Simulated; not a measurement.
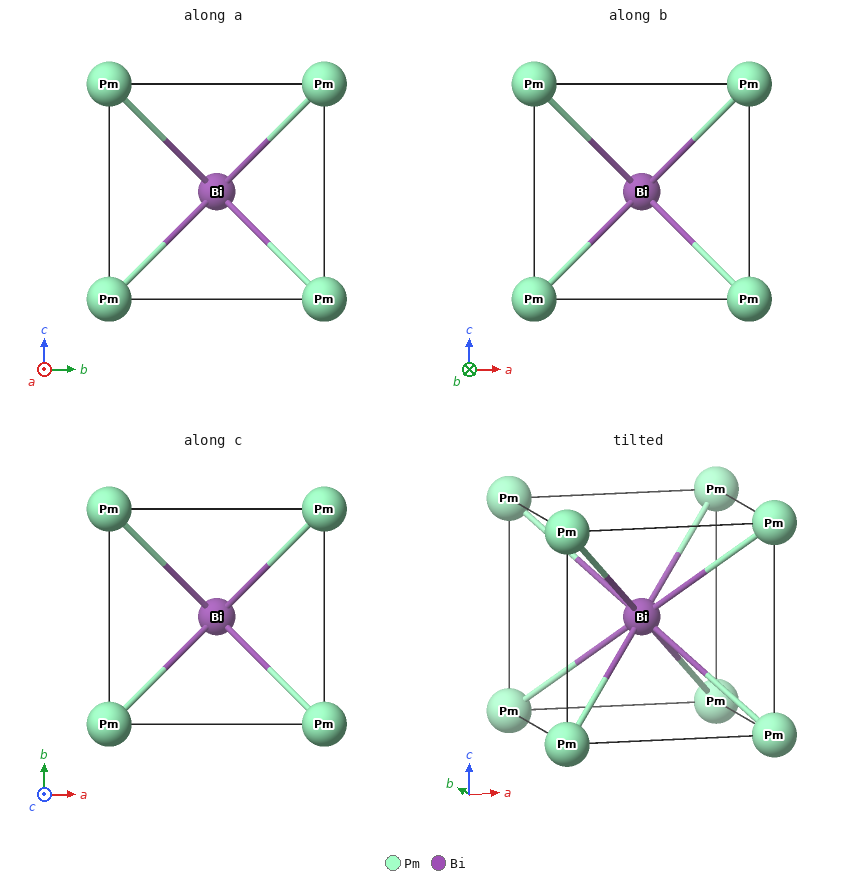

We look at a ball-and-stick model of the crystal along the a axis, along the b axis, along the c axis and slightly off an axis. The conventional unit cell is drawn as a box.

Lattice parameters: a = 3.8835 Å, b = 3.8835 Å, c = 3.8835 Å, α = 90.000°, β = 90.000°, γ = 90.000°.

Q: Give the structure in the form of a CIF with its space group and independent sites.

A:
```cif
data_structure
_symmetry_space_group_name_H-M 'P m -3 m'
_symmetry_Int_Tables_number 221
_cell_length_a 3.8835
_cell_length_b 3.8835
_cell_length_c 3.8835
_cell_angle_alpha 90.000
_cell_angle_beta 90.000
_cell_angle_gamma 90.000
_cell_volume 58.57
loop_
_atom_site_label
_atom_site_type_symbol
_atom_site_symmetry_multiplicity
_atom_site_Wyckoff_symbol
_atom_site_fract_x
_atom_site_fract_y
_atom_site_fract_z
_atom_site_occupancy
Pm1 Pm 1 a 0.0000 0.0000 0.0000 1
Bi1 Bi 1 b 0.5000 0.5000 0.5000 1
```

The cell started as a structure type filled with these elements by a generator (whether the compound takes this form wasn't checked). The cell was then strained or its atoms displaced on purpose. An electronic-structure calculation with the program was run on it.

Time and hardware: the PBEsol single point behind this (2 atoms in its input) took 42 s of wall time on 4 threads (processor not recorded). Launch command: `dft run input.yaml --threads 4 --pin off --max-ram 4096MiB --backend cpu --events-out ev --progress --plain --runs-dir out`. The program was a development build.
